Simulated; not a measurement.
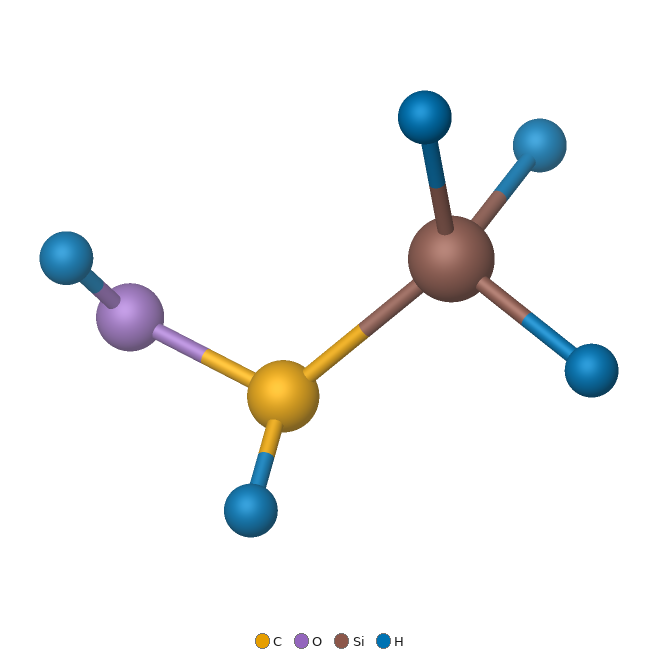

State: charge −1, singlet. The geometry was computed by an optimisation with PBE-D4/def2-SVPD. No frequency run is at hand to confirm it as a minimum. Method: RKS PBE-D4/def2-SVPD.

What does the calculation give?

The species is CH5OSi(-).
- dispersion correction: −14.7 kJ/mol

The run behind this (8 atoms in its input) took 36 s of wall time on 2 threads of Intel Xeon Platinum 8259CL. The host was shared, and the program was a development build.
